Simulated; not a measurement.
Computed against measured: atomisation enthalpy at 298 K

6 molecules with nitrogen; the atomisation enthalpy at 298 K in kJ/mol, computed less measured. Shapes, held fixed at every level: PBE0-D4/def2-TZVP. Flexible molecules stand in one conformer, not always the lowest. Thermal terms are harmonic and unscaled (PBE0-D4/def2-TZVP); the spin-orbit lowering of the free atoms is taken from their spectra. Programs: an electronic-structure code. Measured values: Active Thermochemical Tables, CRC Handbook of Chemistry and Physics.

Levels: A = PBE-D4/def2-TZVPP; B = PBE0-D4/def2-TZVPP; C = CCSD(T)/def2-SVP; D = CCSD(T)/def2-TZVPP.

| molecule | from tabulated heats | A | B | C | D |
| --- | --- | --- | --- | --- | --- |
| N2 (nitrogen) | 945 | +62 | -14 | -86 | -50 |
| N2H (dinitrogen monohydride) | 913 | +94 | +15 | -101 | -54 |
| CH3N (methanimine) | 1755 | +55 | 0 | -108 | -56 |
| C5H7N (1-methylpyrrole) | 5480 | +202 | +84 | -241 | -162 |
| C5H9N (pivalonitrile) | 6021 | +144 | +35 | -252 | -157 |
| C4H11N (tert-butylamine) | 5859 | +99 | +22 | -265 | -145 |

Task: Which level does best on this set, which worst, and which err to one side?

Result: 
```tsv
level	kind	mean error	mean absolute error	worst case
PBE-D4/def2-TZVPP	GGA	+109.3	109.3	C5H7N
PBE0-D4/def2-TZVPP	global hybrid	+23.7	28.3	C5H7N
CCSD(T)/def2-SVP	coupled cluster or CI	-175.5	175.5	C4H11N
CCSD(T)/def2-TZVPP	coupled cluster or CI	-104.0	104.0	C5H7N
```

On this set PBE0-D4/def2-TZVPP has the smallest mean absolute error and CCSD(T)/def2-SVP the largest. PBE-D4/def2-TZVPP is too high in 6 of 6; PBE0-D4/def2-TZVPP is too high in 4 of 6; CCSD(T)/def2-SVP is too low in 6 of 6; CCSD(T)/def2-TZVPP is too low in 6 of 6. Heats of the atoms come from ATcT where it has them. The levels differ in basis as well as in method. For CCSD(T)/def2-SVP the error tends to grow with the atomisation enthalpy. Correlated wave functions converge slowly with the basis. T1 is large for N2H (0.040), so single-reference values are less sure there. Spin contamination: N2H (⟨S²⟩ up to 0.85). Open shells run unrestricted. The set is small.

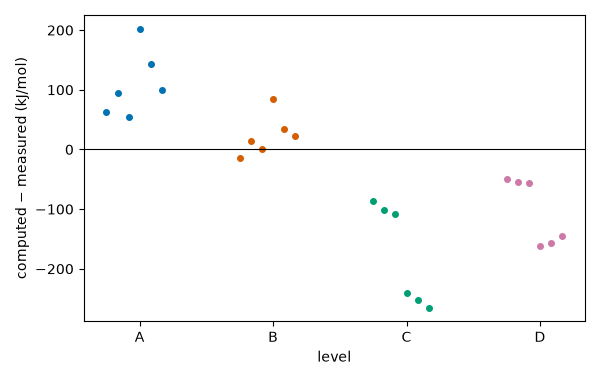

Errors of each level, one point a molecule.

Cost: 30 timed runs behind this (inputs of 2 to 16 atoms) took 0.25 s to 10 min of wall time each (median 3.7 s), on 2 to 4 threads of AMD EPYC 7R13 or Arm Neoverse V2 (where recorded), plus one NVIDIA H100 GPU for 5 of the runs. Among them: PBE0-D4/def2-TZVPP single point (6 runs), 0.35 to 6.5 s each on 2 to 4 threads, plus one NVIDIA H100 GPU for one of the runs; PBE0-D4/def2-TZVP vibrational analysis (6 runs), 2.1 s to 5.7 min each on 2 to 4 threads, plus one NVIDIA H100 GPU for one of the runs. Each time covers all that its run computed. Some hosts and some GPUs were shared, so the times are rough. The program was a development build.
